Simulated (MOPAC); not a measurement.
**PM6-DH+ run of CH3FN2 (SMILES [H]/N=C(/N)F)**

What is the vertical ionisation energy of CH3FN2 at PM6-DH+? 

Program for the calculation: MOPAC 23.2.5.

6 further runs of the same task are left out: 6 set aside as unsound or not needed.

## 1. Starting point

CH3FN2 has 7 atoms, charge 0, and is taken as a singlet. As SMILES, `[H]/N=C(/N)F`. The shape was relaxed beforehand at PM6-DH+. This is one conformer, not always the lowest.

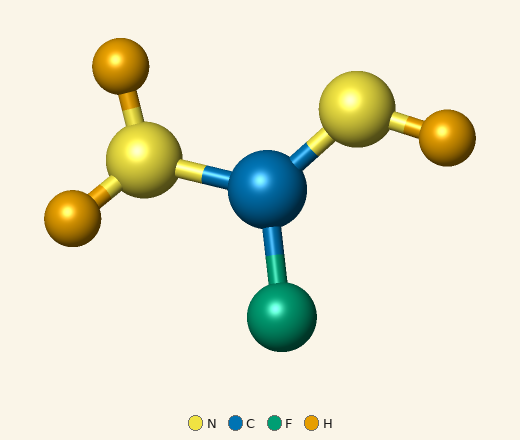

Viewed from a chosen angle; nitrogen yellow, carbon blue, fluorine teal, hydrogen amber.

## 2. Vibrational wavenumbers at PM6-DH+

Contents of input.mop:

```
PM6-DH+ THERMO(200,600,200) FORCE AUX(PRECISION=6) T=10M THREADS=1
CH3FN2 charge 0
N=C(N)F
N     -0.851597 1     1.061643 1    -0.343846 1
C     -0.259605 1    -0.065580 1    -0.181646 1
N      0.790123 1    -0.312197 1     0.714929 1
F     -0.625241 1    -1.207697 1    -0.814465 1
H     -1.683609 1     1.142777 1    -0.919750 1
H      1.227830 1     0.513214 1     1.114961 1
H      1.444746 1    -1.048923 1     0.486177 1
```

Started as:

```console
$ mopac input.mop
```

input.out:

```text
MOPAC v23.2.5
PM6-DH+ CALCULATION RESULTS
[...]
           Empirical Formula: C H3 N2 F  =     7 atoms
      MOLECULAR POINT GROUP   :   C1
[...]
 DIPOLE           X         Y         Z       TOTAL
 POINT-CHG.     0.972     1.346    -0.722     1.810
 HYBRID         0.431    -0.832    -0.517     1.070
 SUM            1.403     0.514    -1.239     1.941
          GRADIENT NORM =   0.02060
[...]
          ZERO POINT ENERGY      27.974 KCAL/MOL
[...]
 FREQUENCY           289.78         N 3 -- H 7         +48.9% (150.0%)      0.3%
[...]
 FREQUENCY           426.03         C 2 -- N 3         +34.6% (163.0%)      0.2%
[...]
 FREQUENCY          1797.60         N 1 -- C 2         +44.7% ( 93.1%)     97.4%
[...]
 FREQUENCY          2795.13         N 3 -- H 6         +98.7% ( 99.7%)     99.7%
[...]
 FREQUENCY          2799.88         N 1 -- H 5         +85.7% ( 93.0%)     99.3%
[...]
 FREQUENCY          2805.24         N 3 -- H 7         +85.1% ( 92.8%)     99.8%
[...]
   TEMP. (K)   PARTITION FUNCTION   H.O.F.    ENTHALPY  HEAT CAPACITY ENTROPY
                                   KCAL/MOL   CAL/MOLE    CAL/K/MOL  CAL/K/MOL
 298.00  VIB.     0.2032D+01                   940.9200     8.3639     4.5667
         ROT.     0.3649D+05                   888.2803     2.9808    23.8562
         INT.     0.7417D+05                  1829.2003    11.3447    28.4229
         TRA.     0.4725D+27                  1480.4672     4.9680    38.2931
         TOT.                      -30.332    3309.6675    16.3127    66.7160
 200.00  VIB.     0.1294D+01                   294.4463     4.7369     1.9842
         ROT.     0.2006D+05                   596.1613     2.9808    22.6675
[...]
           FORCE CONSTANT IN CARTESIAN COORDINATES (Millidynes/A)
    ATOM   CHEMICAL       X               Y               Z
   NUMBER   SYMBOL  FORCE CONSTANT  FORCE CONSTANT  FORCE CONSTANT
      1       N       12.452133        4.563477        0.808388
      2       C       14.913098        9.156225        2.131867
      3       N        8.188866        8.827321        1.460618
      4       F        2.542308        4.742202        0.271323
      5       H        1.996512        3.004473        0.352430
      6       H        1.596050        3.660714        0.339212
      7       H        3.804614        1.013908        0.746677
[...]
 * JOB ENDED NORMALLY *
[...]
```

It took 0.08 s on 1 thread of Arm Neoverse V2, shared host.

## 3. The doublet cation: a single-point energy at PM6-DH+

input.mop, as its differences from that of step 2:

```diff
@@ -1,4 +1,4 @@
-PM6-DH+ THERMO(200,600,200) FORCE AUX(PRECISION=6) T=10M THREADS=1
-CH3FN2 charge 0
-N=C(N)F
+PM6-DH+ UHF 1SCF DISP CHARGE=1 DOUBLET AUX(PRECISION=9) THREADS=1
+
+
 N     -0.851597 1     1.061643 1    -0.343846 1
```

Started as:

```console
$ mopac input.mop
```

input.out:

```text
MOPAC v23.2.5
PM6-DH+ CALCULATION RESULTS
[...]
           Empirical Formula: C H3 N2 F  =     7 atoms
      MOLECULAR POINT GROUP   :   C1
[...]
     SCF FIELD WAS ACHIEVED
[...]
                              SUM =        194.83336 KCAL/MOL = FINAL HEAT OF FORMATION
          TOTAL ENERGY            =       -983.35487 EV
          ELECTRONIC ENERGY       =      -2519.54792 EV
          CORE-CORE REPULSION     =       1536.19305 EV
          COSMO AREA              =         89.00 SQUARE ANGSTROMS
          COSMO VOLUME            =         70.45 CUBIC ANGSTROMS
          IONIZATION POTENTIAL    =         17.219711 EV
          ALPHA SOMO LUMO (EV)    =        -17.946 -6.495
          BETA  SOMO LUMO (EV)    =        -17.220 -9.247
          NO. OF ALPHA ELECTRONS  =         12
          NO. OF BETA  ELECTRONS  =         11
          MOLECULAR WEIGHT        =         62.0465         POINT GROUP:  C1
[...]
                             CARTESIAN COORDINATES
   1    N       -0.851597000     1.061643000    -0.343846000
   2    C       -0.259605000    -0.065580000    -0.181646000
   3    N        0.790123000    -0.312197000     0.714929000
   4    F       -0.625241000    -1.207697000    -0.814465000
   5    H       -1.683609000     1.142777000    -0.919750000
   6    H        1.227830000     0.513214000     1.114961000
   7    H        1.444746000    -1.048923000     0.486177000
           Empirical Formula: C H3 N2 F  =     7 atoms
      MOLECULAR POINT GROUP   :   C1
[...]
              NET ATOMIC CHARGES AND DIPOLE CONTRIBUTIONS
  ATOM NO.   TYPE          CHARGE      No. of ELECS.   s-Pop       p-Pop
    1          N          -0.172189        5.1722     1.67348     3.49871
    2          C           0.260652        3.7393     1.10651     2.63284
    3          N           0.065217        4.9348     1.45165     3.48313
    4          F          -0.061549        7.0615     1.97646     5.08509
    5          H           0.312385        0.6876     0.68762
    6          H           0.295792        0.7042     0.70421
    7          H           0.299693        0.7003     0.70031
 DIPOLE           X         Y         Z       TOTAL
 POINT-CHG.     3.260     1.210     2.337     4.190
 HYBRID        -0.101    -0.691    -0.447     0.829
 SUM            3.159     0.519     1.890     3.718
[...]
                    (S**2)  =    0.867689
[...]
 * JOB ENDED NORMALLY *
[...]
```

Wall time 0.02 s (1 thread of Arm Neoverse V2, shared host).

## 4. What came out

Level: PM6-DH+.

| quantity | value |
| --- | --- |
| run 2, PM6-DH+: heat of formation | -30.3 kcal/mol |
| run 2, PM6-DH+: lowest harmonic wavenumber | 290 cm⁻¹ |
| run 2, PM6-DH+: highest harmonic wavenumber | 2805 cm⁻¹ |
| run 2, PM6-DH+: zero-point energy | 117.0 kJ/mol |
| doublet cation: total energy | -36.13762 Eh |
| doublet cation: HOMO energy (over α and β) | -17.22 eV |
| doublet cation: LUMO energy (over α and β) | -9.25 eV |
| doublet cation: dispersion energy | -0.70 kJ/mol |
| doublet cation: heat of formation | 194.8 kcal/mol |
| doublet cation: ⟨S²⟩ | 0.868 |
| vertical ionisation energy (to the doublet cation) | 9.764 eV |

In words: Removing an electron at fixed nuclei costs 9.76 eV (942 kJ/mol). All 15 modes (run 2, PM6-DH+) are real, so the shape is a minimum at this level. ⟨S²⟩ (doublet cation) is 0.87 where a pure doublet has 0.75: the reference is spin-contaminated.
